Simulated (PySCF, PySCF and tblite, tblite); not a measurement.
# C6H8O: conformers and averaged spectra

Aim: find the conformers of C6H8O (`CCc1ccco1`), weigh them, and average their properties.

Programs: PySCF 2.14.0 with density-fitted response routines of our own, and tblite 0.8.0. All values are computed, except where a source is named. Atoms count from 0 throughout.

## (1) The molecule as given

15 atoms, charge 0, multiplicity 1; geometry from: MMFF94s geometry.

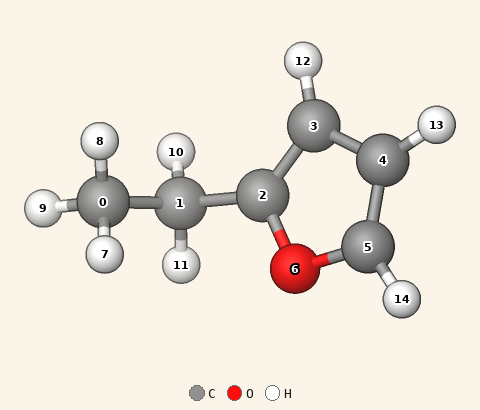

The starting geometry (carbon grey, oxygen red, hydrogen white), atoms numbered.

## (2) GFN2-xTB relaxation, conformer 1

What the job is given:

```
{"job": {"xc": "GFN2-xTB", "basis": "xTB", "kind": "relax"}, "charge": 0, "multiplicity": 1}
C     -2.114700     0.529300     0.186600
C     -1.251900    -0.694300     0.013700
C      0.200400    -0.343600    -0.031300
C      1.070100    -0.102700    -1.080000
C      2.316700     0.193400    -0.467400
C      2.113400     0.130300     0.881500
O      0.830300    -0.190800     1.157100
H     -1.877000     1.074200     1.115700
H     -1.985800     1.224100    -0.647500
H     -3.182900     0.243300     0.230600
H     -1.534500    -1.230300    -0.894700
H     -1.427100    -1.391300     0.859000
H      0.833800    -0.155400    -2.116200
H      3.251700     0.431800    -0.974600
H      2.753100     0.289900     1.745700
```

The run is started by

```bash
$ OMP_NUM_THREADS=1 python ens_run.py task.json out
```

The driver reads the study from task.json and runs its stages one after another.

The log of the run:

```text
step      E/eV     max force
  0    -570.85430    1.384
  1    -570.89540    0.567
  2    -570.90324    0.209
  3    -570.90635    0.151
  4    -570.90898    0.107
  5    -570.90990    0.093
  6    -570.91104    0.070
  7    -570.91141    0.064
  8    -570.91167    0.044
  9    -570.91188    0.046
 10    -570.91207    0.051
 11    -570.91224    0.039
 12    -570.91224    0.039
 13    -570.91233    0.032
 14    -570.91250    0.028
 15    -570.91256    0.026
 16    -570.91266    0.034
 17    -570.91276    0.044
 18    -570.91287    0.041
 19    -570.91299    0.031
 20    -570.91307    0.020
 21    -570.91313    0.026
 22    -570.91318    0.027
 23    -570.91324    0.023
 24    -570.91327    0.016
 25    -570.91329    0.009
 26    -570.91329    0.008
 27    -570.91330    0.006
 28    -570.91330    0.007
 29    -570.91331    0.009
 30    -570.91332    0.011
 31    -570.91335    0.013
 32    -570.91337    0.012
 33    -570.91339    0.009
 34    -570.91341    0.009
 35    -570.91342    0.009
 36    -570.91344    0.010
 37    -570.91345    0.009
 38    -570.91346    0.007
 39    -570.91346    0.006
 40    -570.91347    0.005
 41    -570.91347    0.005
 42    -570.91348    0.004
```

Relaxing gained 0.059 eV and moved the atoms by 0.03 Å on average (rms).

GFN2-xTB relaxation, conformer 2:

What the job is given:

```
{"job": {"xc": "GFN2-xTB", "basis": "xTB", "kind": "relax"}, "charge": 0, "multiplicity": 1}
C     -2.202300     0.211500     0.193600
C     -1.159400    -0.764600    -0.291800
C      0.245500    -0.271200    -0.125600
C      0.806500     0.901700     0.342000
C      2.207200     0.737700     0.224500
C      2.399600    -0.504600    -0.336700
O      1.216200    -1.118700    -0.551100
H     -2.156200     1.158300    -0.362700
H     -3.206000    -0.212500     0.058000
H     -2.091100     0.446600     1.261800
H     -1.337600    -1.005000    -1.339500
H     -1.263000    -1.708600     0.280200
H      0.274300     1.751000     0.758300
H      2.983900     1.445100     0.486000
H      3.278100    -1.058700    -0.618900
```

The log of the run:

```text
step      E/eV     max force
  0    -570.84456    0.889
  1    -570.87902    0.366
  2    -570.88678    0.204
  3    -570.89036    0.140
  4    -570.89158    0.109
  5    -570.89244    0.070
  6    -570.89324    0.066
  7    -570.89367    0.052
  8    -570.89402    0.045
  9    -570.89433    0.048
 10    -570.89465    0.046
 11    -570.89495    0.046
 12    -570.89534    0.063
 13    -570.89594    0.077
 14    -570.89675    0.085
 15    -570.89744    0.062
 16    -570.89783    0.047
 17    -570.89803    0.038
 18    -570.89803    0.038
 19    -570.89812    0.035
 20    -570.89838    0.032
 21    -570.89846    0.031
 22    -570.89859    0.025
 23    -570.89866    0.029
 24    -570.89871    0.015
 25    -570.89874    0.013
 26    -570.89876    0.013
 27    -570.89878    0.011
 28    -570.89880    0.011
 29    -570.89882    0.011
 30    -570.89883    0.009
 31    -570.89884    0.008
 32    -570.89885    0.010
 33    -570.89886    0.013
 34    -570.89888    0.012
 35    -570.89890    0.010
 36    -570.89891    0.009
 37    -570.89892    0.007
 38    -570.89893    0.009
 39    -570.89894    0.007
 40    -570.89895    0.006
 41    -570.89895    0.005
 42    -570.89895    0.004
```

The energy fell by 0.054 eV, and the atoms moved 0.05 Å (root mean square).

## (3) DFT optimisation, start 1: PBE0-D3(BJ)/def2-SVP

What the job is given:

```
{"job": {"kind": "geom", "xc": "PBE0", "basis": "def2-SVP", "d3": "d3bj", "grid": 1, "maxiter": 40}, "charge": 0, "multiplicity": 1}
C     -2.119067     0.540461     0.183889
C     -1.252440    -0.710245     0.015195
C      0.196867    -0.362505    -0.011714
C      1.052285    -0.120407    -1.045618
C      2.302292     0.204220    -0.462035
C      2.112131     0.138501     0.881391
O      0.842553    -0.203066     1.163681
H     -1.866043     1.051057     1.109852
H     -1.957309     1.226451    -0.644339
H     -3.171535     0.269249     0.212545
H     -1.511874    -1.214863    -0.916450
H     -1.437633    -1.392756     0.847047
H      0.824124    -0.170292    -2.090693
H      3.209574     0.449715    -0.974924
H      2.771662     0.302470     1.710260
```

The log of the run:

```text
step      E/eV     max force
  0     -8383.41863   0.8675
  1     -8383.47317   0.1939
  2     -8383.47689   0.1932
  3     -8383.47399   0.2716
  4     -8383.48101   0.0988
  5     -8383.48283   0.0739
  6     -8383.48364   0.0817
  7     -8383.48371   0.0973
  8     -8383.48409   0.0353
  9     -8383.48412   0.0175
```

Wall time 71 s (1 thread of Arm Neoverse V1, shared host); peak memory 0.57 GiB.

The energy fell by 0.065 eV, and the atoms moved 0.25 Å (root mean square).

## (4) DFT optimisation, start 2: PBE0-D3(BJ)/def2-SVP

What the job is given:

```
{"job": {"kind": "geom", "xc": "PBE0", "basis": "def2-SVP", "d3": "d3bj", "grid": 1, "maxiter": 40}, "charge": 0, "multiplicity": 1}
C     -2.183681     0.237214     0.204155
C     -1.164689    -0.781978    -0.288082
C      0.241099    -0.300603    -0.144098
C      0.833217     0.568236     0.723325
C      2.203578     0.622572     0.361001
C      2.342063    -0.215573    -0.697613
O      1.160774    -0.779530    -1.011710
H     -2.100152     1.162974    -0.359428
H     -3.191026    -0.152621     0.080384
H     -2.025580     0.456768     1.256964
H     -1.350126    -1.014170    -1.341349
H     -1.274567    -1.716934     0.270054
H      0.365905     1.106505     1.521636
H      2.969869     1.206428     0.828572
H      3.189154    -0.489779    -1.294206
```

The log of the run:

```text
step      E/eV     max force
  0     -8383.41895   0.6658
  1     -8383.46687   0.1872
  2     -8383.47064   0.2007
  3     -8383.47011   0.3388
  4     -8383.47759   0.1792
  5     -8383.47882   0.1940
  6     -8383.48087   0.1059
  7     -8383.48151   0.1313
  8     -8383.48263   0.0928
  9     -8383.48333   0.0352
 10     -8383.48349   0.0369
 11     -8383.48360   0.0134
```

Wall time 87 s (1 thread of Arm Neoverse V1, shared host); peak memory 0.52 GiB.

Relaxing gained 0.065 eV and moved the atoms by 0.31 Å on average (rms).

## (5) Shieldings, conformer 1: PBE0/pcSseg-1 in chloroform

What the job is given:

```
{"job": {"xc": "PBE0", "basis": "pcSseg-1", "solvent": "chloroform", "kind": "nmr", "pop": true}, "charge": 0, "multiplicity": 1}
C     -2.140642     0.523591     0.333519
C     -1.259905    -0.645143    -0.100112
C      0.190627    -0.322999    -0.108483
C      1.143450    -0.294732    -1.087569
C      2.362506     0.110080    -0.455610
C      2.053600     0.298894     0.856937
O      0.745957     0.039860     1.072666
H     -1.860418     0.869352     1.339097
H     -2.033714     1.374604    -0.355758
H     -3.201311     0.231976     0.357197
H     -1.532285    -0.980240    -1.112433
H     -1.433548    -1.506317     0.569650
H      0.989955    -0.536750    -2.136932
H      3.338169     0.243376    -0.918351
H      2.633147     0.602437     1.724270
```

The log of the run:

```text
coarse grid: 12568 points
cycle   1  E = -308.1616008245  dE =  1.109e+00  |g| = 4.693e-01  |ddm| = 3.493e+00
cycle   2  E = -308.1486831659  dE =  1.292e-02  |g| = 5.585e-01  |ddm| = 7.306e-01
cycle   3  E = -308.2106227134  dE = -6.194e-02  |g| = 7.526e-02  |ddm| = 3.618e-01
cycle   4  E = -308.2114886907  dE = -8.660e-04  |g| = 3.257e-02  |ddm| = 6.011e-02
cycle   5  E = -308.2116890030  dE = -2.003e-04  |g| = 9.655e-03  |ddm| = 2.746e-02
cycle   6  E = -308.2117080710  dE = -1.907e-05  |g| = 3.705e-03  |ddm| = 1.038e-02
cycle   7  E = -308.2117114036  dE = -3.333e-06  |g| = 4.837e-04  |ddm| = 3.168e-03
final grid: 121432 points
cycle   8  E = -308.2640230278  dE = -2.461e-05  |g| = 1.132e-02  |ddm| = 3.276e-02
cycle   9  E = -308.2639926059  dE =  3.042e-05  |g| = 1.729e-02  |ddm| = 1.715e-02
cycle  10  E = -308.2640480336  dE = -5.543e-05  |g| = 1.963e-03  |ddm| = 1.050e-02
cycle  11  E = -308.2640489002  dE = -8.667e-07  |g| = 2.134e-04  |ddm| = 1.568e-03
cycle  12  E = -308.2640489070  dE = -6.813e-09  |g| = 1.344e-04  |ddm| = 2.726e-04
cycle  13  E = -308.2640489116  dE = -4.508e-09  |g| = 2.049e-05  |ddm| = 1.145e-04
cycle  14  E = -308.2640489116  dE = -8.049e-11  |g| = 8.967e-06  |ddm| = 2.302e-05
converged SCF energy = -308.2640489116

GIAO shielding tensors (ppm)
atom      isotropic    diamagn.    paramagn.     s11        s22        s33       span
  0 C      169.123     246.266     -77.143    159.214    163.349    184.805     25.591
  1 C      159.982     244.068     -84.086    147.379    159.512    173.054     25.675
  2 C       22.743     257.997    -235.253    -56.765     26.472     98.523    155.287
  3 C       73.678     253.480    -179.802     -6.726     74.322    153.437    160.164
  4 C       68.557     257.788    -189.231    -18.937     66.063    158.546    177.483
  5 C       38.738     250.912    -212.173    -40.400     50.034    106.580    146.980
  6 O       28.884     399.368    -370.484   -107.522    -53.441    247.616    355.138
  7 H       29.747      29.423       0.324     24.627     29.411     35.204     10.577
  8 H       30.308      29.261       1.047     26.411     28.597     35.916      9.505
  9 H       30.000      27.311       2.690     25.826     26.891     37.285     11.460
 10 H       28.717      29.900      -1.183     23.569     28.457     34.125     10.556
 11 H       28.552      28.696      -0.144     24.588     26.877     34.191      9.604
 12 H       24.932      32.708      -7.776     22.376     25.232     27.188      4.812
 13 H       24.695      30.496      -5.800     22.776     24.987     26.324      3.548
 14 H       23.777      29.364      -5.586     20.802     24.738     25.793      4.991
```

It took 23 s on 1 thread of Arm Neoverse V1, shared host; peak memory 0.98 GiB.

This run: HOMO -6.39 eV, LUMO 0.38 eV; dipole 0.64 D.

Orbitals, density, ELF and potential are computed afterwards from the orbital file.

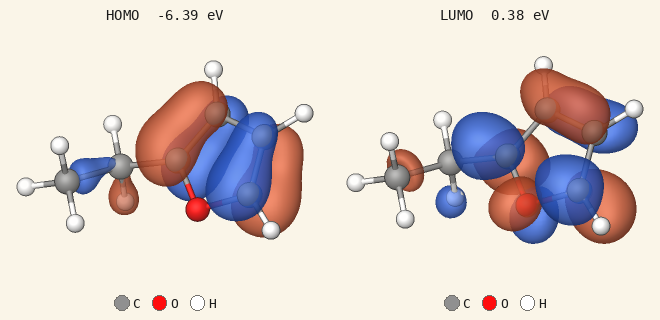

Frontier orbitals at PBE0/pcSseg-1; each surface holds 70 % of the orbital's density, blue and red mark the sign.

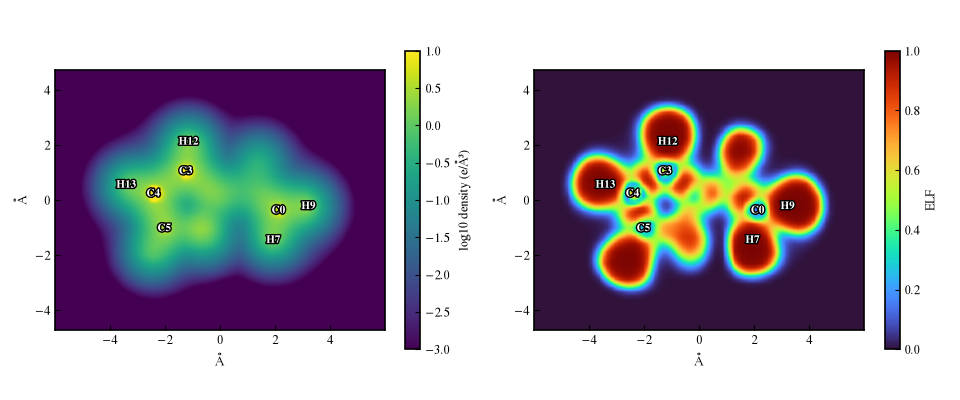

Density (left) and ELF (right) in a plane through or near 8 of the atoms.

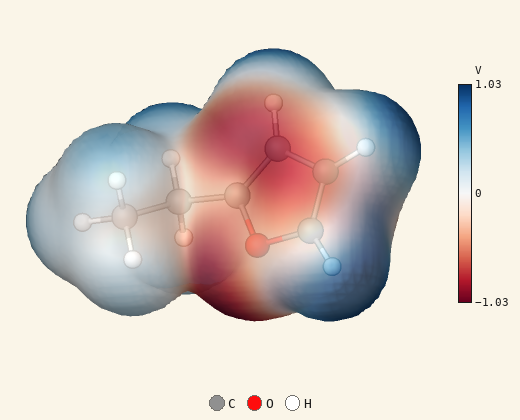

The potential that a unit positive charge feels on the 0.002 e/bohr³ surface, from -0.95 V near O6 to 1.03 V near H14.

## (6) Single-point energy, conformer 1: B3LYP/def2-TZVP in chloroform

Changed since step 5:

```diff
@@ -1,2 +1,2 @@
-{"job": {"xc": "PBE0", "basis": "pcSseg-1", "solvent": "chloroform", "kind": "nmr", "pop": true}, "charge": 0, "multiplicity": 1}
+{"job": {"xc": "B3LYP", "basis": "def2-TZVP", "solvent": "chloroform", "kind": "sp"}, "charge": 0, "multiplicity": 1}
 C     -2.140642     0.523591     0.333519
```

The log of the run:

```text
coarse grid: 12568 points
cycle   1  E = -308.7174861288  dE =  1.042e+00  |g| = 5.766e-01  |ddm| = 3.012e+00
cycle   2  E = -308.6722471609  dE =  4.524e-02  |g| = 7.656e-01  |ddm| = 9.463e-01
cycle   3  E = -308.7877499042  dE = -1.155e-01  |g| = 1.137e-01  |ddm| = 5.645e-01
cycle   4  E = -308.7896001851  dE = -1.850e-03  |g| = 5.180e-02  |ddm| = 8.842e-02
cycle   5  E = -308.7901088504  dE = -5.087e-04  |g| = 1.505e-02  |ddm| = 3.743e-02
cycle   6  E = -308.7901580606  dE = -4.921e-05  |g| = 5.216e-03  |ddm| = 1.319e-02
cycle   7  E = -308.7901647299  dE = -6.669e-06  |g| = 5.358e-04  |ddm| = 4.021e-03
final grid: 121432 points
cycle   8  E = -308.7819982258  dE = -6.739e-05  |g| = 6.447e-03  |ddm| = 9.540e-02
cycle   9  E = -308.7819913688  dE =  6.857e-06  |g| = 8.627e-03  |ddm| = 1.083e-02
cycle  10  E = -308.7820071882  dE = -1.582e-05  |g| = 1.566e-03  |ddm| = 5.477e-03
cycle  11  E = -308.7820076229  dE = -4.347e-07  |g| = 3.267e-04  |ddm| = 1.151e-03
cycle  12  E = -308.7820076435  dE = -2.060e-08  |g| = 1.274e-04  |ddm| = 3.252e-04
cycle  13  E = -308.7820076473  dE = -3.805e-09  |g| = 3.956e-05  |ddm| = 1.113e-04
cycle  14  E = -308.7820076476  dE = -3.459e-10  |g| = 9.719e-06  |ddm| = 3.263e-05
converged SCF energy = -308.7820076476
```

It took 18 s on 1 thread of Arm Neoverse V1, shared host; peak memory 0.98 GiB.

In short: HOMO -6.10 eV, LUMO 0.12 eV; dipole 0.67 D.

## (7) Shieldings, conformer 2: PBE0/pcSseg-1 in chloroform

What the job is given:

```
{"job": {"xc": "PBE0", "basis": "pcSseg-1", "solvent": "chloroform", "kind": "nmr", "pop": false}, "charge": 0, "multiplicity": 1}
C     -2.185275     0.134816     0.351635
C     -1.168174    -0.696125    -0.411817
C      0.232344    -0.242987    -0.203741
C      0.798847     0.761602     0.529838
C      2.211173     0.674590     0.308893
C      2.390187    -0.374022    -0.540154
O      1.200089    -0.931392    -0.852836
H     -2.149758     1.191072     0.043816
H     -3.205552    -0.232807     0.171802
H     -1.999905     0.095048     1.436262
H     -1.390825    -0.673682    -1.493681
H     -1.244203    -1.758175    -0.118316
H      0.271733     1.478867     1.154508
H      2.988015     1.310350     0.728047
H      3.267144    -0.827648    -0.994649
```

The log of the run:

```text
coarse grid: 12568 points
cycle   1  E = -308.1606662427  dE =  1.117e+00  |g| = 4.716e-01  |ddm| = 3.523e+00
cycle   2  E = -308.1475834587  dE =  1.308e-02  |g| = 5.593e-01  |ddm| = 7.371e-01
cycle   3  E = -308.2102529020  dE = -6.267e-02  |g| = 6.993e-02  |ddm| = 3.628e-01
cycle   4  E = -308.2110198601  dE = -7.670e-04  |g| = 3.064e-02  |ddm| = 5.757e-02
cycle   5  E = -308.2112021324  dE = -1.823e-04  |g| = 8.555e-03  |ddm| = 2.594e-02
cycle   6  E = -308.2112159384  dE = -1.381e-05  |g| = 3.831e-03  |ddm| = 9.580e-03
cycle   7  E = -308.2112194368  dE = -3.498e-06  |g| = 4.755e-04  |ddm| = 3.182e-03
final grid: 121432 points
cycle   8  E = -308.2639148564  dE = -2.440e-05  |g| = 1.124e-02  |ddm| = 3.200e-02
cycle   9  E = -308.2638842782  dE =  3.058e-05  |g| = 1.723e-02  |ddm| = 1.714e-02
cycle  10  E = -308.2639395479  dE = -5.527e-05  |g| = 1.939e-03  |ddm| = 1.057e-02
cycle  11  E = -308.2639403914  dE = -8.435e-07  |g| = 2.205e-04  |ddm| = 1.566e-03
cycle  12  E = -308.2639403990  dE = -7.654e-09  |g| = 1.292e-04  |ddm| = 2.691e-04
cycle  13  E = -308.2639404032  dE = -4.136e-09  |g| = 2.030e-05  |ddm| = 1.128e-04
cycle  14  E = -308.2639404033  dE = -8.470e-11  |g| = 8.306e-06  |ddm| = 2.235e-05
converged SCF energy = -308.2639404033

GIAO shielding tensors (ppm)
atom      isotropic    diamagn.    paramagn.     s11        s22        s33       span
  0 C      173.898     247.656     -73.757    165.634    171.292    184.769     19.135
  1 C      160.916     245.427     -84.512    154.509    154.567    173.671     19.161
  2 C       21.836     258.482    -236.645    -52.494     25.545     92.458    144.952
  3 C       75.838     252.908    -177.070     -7.084     71.036    163.562    170.646
  4 C       68.563     256.652    -188.089    -19.266     65.669    159.286    178.552
  5 C       39.354     251.545    -212.191    -40.593     52.301    106.355    146.948
  6 O       28.240     399.211    -370.971   -100.752    -50.043    235.516    336.268
  7 H       29.960      30.087      -0.127     25.982     28.168     35.729      9.746
  8 H       29.904      27.218       2.686     25.019     27.495     37.198     12.179
  9 H       29.951      30.063      -0.112     25.963     28.172     35.717      9.753
 10 H       28.538      29.041      -0.504     23.005     28.260     34.348     11.343
 11 H       28.544      29.021      -0.477     23.016     28.260     34.355     11.339
 12 H       24.982      33.343      -8.361     21.758     25.039     28.149      6.392
 13 H       24.658      30.423      -5.764     22.648     25.117     26.210      3.562
 14 H       23.780      29.045      -5.264     20.769     24.816     25.757      4.988
```

Run time: 15 s. Hardware: 1 thread of Arm Neoverse V1, shared host; peak memory 1 GiB.

In short: HOMO -6.37 eV, LUMO 0.43 eV; dipole 0.74 D.

## (8) Single-point energy, conformer 2: B3LYP/def2-TZVP in chloroform

Changed since step 7:

```diff
@@ -1,2 +1,2 @@
-{"job": {"xc": "PBE0", "basis": "pcSseg-1", "solvent": "chloroform", "kind": "nmr", "pop": false}, "charge": 0, "multiplicity": 1}
+{"job": {"xc": "B3LYP", "basis": "def2-TZVP", "solvent": "chloroform", "kind": "sp"}, "charge": 0, "multiplicity": 1}
 C     -2.185275     0.134816     0.351635
```

The log of the run:

```text
coarse grid: 12568 points
cycle   1  E = -308.7165791903  dE =  1.049e+00  |g| = 5.784e-01  |ddm| = 2.985e+00
cycle   2  E = -308.6718953069  dE =  4.468e-02  |g| = 7.637e-01  |ddm| = 9.151e-01
cycle   3  E = -308.7876413783  dE = -1.157e-01  |g| = 1.054e-01  |ddm| = 5.279e-01
cycle   4  E = -308.7891719041  dE = -1.531e-03  |g| = 5.067e-02  |ddm| = 8.020e-02
cycle   5  E = -308.7896572837  dE = -4.854e-04  |g| = 1.443e-02  |ddm| = 3.528e-02
cycle   6  E = -308.7897016229  dE = -4.434e-05  |g| = 5.210e-03  |ddm| = 1.259e-02
cycle   7  E = -308.7897082499  dE = -6.627e-06  |g| = 5.006e-04  |ddm| = 3.735e-03
final grid: 121432 points
cycle   8  E = -308.7817806412  dE = -6.527e-05  |g| = 6.295e-03  |ddm| = 8.293e-02
cycle   9  E = -308.7817749960  dE =  5.645e-06  |g| = 8.112e-03  |ddm| = 9.817e-03
cycle  10  E = -308.7817893539  dE = -1.436e-05  |g| = 1.524e-03  |ddm| = 5.209e-03
cycle  11  E = -308.7817897617  dE = -4.078e-07  |g| = 3.356e-04  |ddm| = 1.063e-03
cycle  12  E = -308.7817897835  dE = -2.181e-08  |g| = 1.094e-04  |ddm| = 2.743e-04
cycle  13  E = -308.7817897861  dE = -2.629e-09  |g| = 4.122e-05  |ddm| = 9.342e-05
cycle  14  E = -308.7817897865  dE = -4.009e-10  |g| = 7.901e-06  |ddm| = 3.127e-05
converged SCF energy = -308.7817897865
```

Wall time 18 s (1 thread of Arm Neoverse V1, shared host); peak memory 0.99 GiB.

This run: HOMO -6.08 eV, LUMO 0.17 eV; dipole 0.76 D.

## (9) Couplings, conformer 1: B3LYP/pcSseg-1+pcJ-1

What the job is given:

```
{"job": {"xc": "B3LYP", "basis": {"default": "pcSseg-1", "H": "pcJ-1"}, "nuclei": ["H", "F", "P", "Si", "B"], "kind": "j"}, "charge": 0, "multiplicity": 1}
C     -2.140642     0.523591     0.333519
C     -1.259905    -0.645143    -0.100112
C      0.190627    -0.322999    -0.108483
C      1.143450    -0.294732    -1.087569
C      2.362506     0.110080    -0.455610
C      2.053600     0.298894     0.856937
O      0.745957     0.039860     1.072666
H     -1.860418     0.869352     1.339097
H     -2.033714     1.374604    -0.355758
H     -3.201311     0.231976     0.357197
H     -1.532285    -0.980240    -1.112433
H     -1.433548    -1.506317     0.569650
H      0.989955    -0.536750    -2.136932
H      3.338169     0.243376    -0.918351
H      2.633147     0.602437     1.724270
```

The log of the run:

```text
coarse grid: 12568 points
cycle   1  E = -308.5057863475  dE =  1.041e+00  |g| = 5.527e-01  |ddm| = 3.306e+00
cycle   2  E = -308.4654904483  dE =  4.030e-02  |g| = 7.304e-01  |ddm| = 8.933e-01
cycle   3  E = -308.5723496487  dE = -1.069e-01  |g| = 1.079e-01  |ddm| = 4.971e-01
cycle   4  E = -308.5740885823  dE = -1.739e-03  |g| = 4.722e-02  |ddm| = 9.002e-02
cycle   5  E = -308.5745052515  dE = -4.167e-04  |g| = 1.615e-02  |ddm| = 4.458e-02
cycle   6  E = -308.5745663877  dE = -6.114e-05  |g| = 4.944e-03  |ddm| = 1.788e-02
cycle   7  E = -308.5745724137  dE = -6.026e-06  |g| = 6.697e-04  |ddm| = 4.415e-03
final grid: 121432 points
cycle   8  E = -308.6414833802  dE = -3.993e-05  |g| = 6.570e-03  |ddm| = 2.580e-02
cycle   9  E = -308.6414743924  dE =  8.988e-06  |g| = 9.396e-03  |ddm| = 1.051e-02
cycle  10  E = -308.6414927018  dE = -1.831e-05  |g| = 1.650e-03  |ddm| = 6.446e-03
cycle  11  E = -308.6414932559  dE = -5.541e-07  |g| = 2.175e-04  |ddm| = 1.342e-03
cycle  12  E = -308.6414932608  dE = -4.866e-09  |g| = 1.664e-04  |ddm| = 2.966e-04
cycle  13  E = -308.6414932677  dE = -6.926e-09  |g| = 2.609e-05  |ddm| = 1.487e-04
cycle  14  E = -308.6414932678  dE = -1.452e-10  |g| = 1.095e-05  |ddm| = 3.073e-05
converged SCF energy = -308.6414932678

Indirect spin-spin couplings (Hz)
  i      j    bonds     total        FC       PSO       DSO        SD
  7 H    8 H    2    -14.127   -14.011     2.260    -2.376         -
  7 H    9 H    2    -14.122   -13.987     2.391    -2.526         -
  7 H   10 H    3     16.927    17.312     2.362    -2.747         -
  7 H   11 H    3      4.225     4.315     0.383    -0.473         -
  7 H   13 H    6     -0.202    -0.011     0.791    -0.982         -
  8 H    9 H    2    -13.733   -13.572     2.423    -2.585         -
  8 H   10 H    3      4.634     4.732     0.348    -0.446         -
  8 H   11 H    3     16.305    16.687     2.368    -2.750         -
  8 H   13 H    6     -0.161    -0.022     0.577    -0.716         -
  9 H   10 H    3      3.743     3.865     0.431    -0.552         -
  9 H   11 H    3      4.268     4.350     0.295    -0.377         -
  9 H   12 H    5     -0.214    -0.076     0.742    -0.881         -
  9 H   14 H    6     -0.220    -0.051     0.871    -1.040         -
 10 H   11 H    2    -15.952   -15.930     1.900    -1.921         -
 10 H   14 H    5      0.356     0.630     1.291    -1.566         -
 11 H   12 H    4     -1.764    -1.572     0.934    -1.126         -
 11 H   13 H    5      0.381     0.620     1.075    -1.314         -
 11 H   14 H    5     -1.292    -1.096     0.950    -1.146         -
 12 H   13 H    3      3.454     3.690     0.766    -1.001         -
 12 H   14 H    4      0.459     0.871     1.831    -2.243         -
 13 H   14 H    3      2.175     2.526     0.886    -1.237         -
```

It took 23 s on 1 thread of Arm Neoverse V1, shared host; peak memory 0.89 GiB.

This run: HOMO -6.12 eV, LUMO 0.20 eV; dipole 0.50 D.

(Continued in part 2 of 2.)
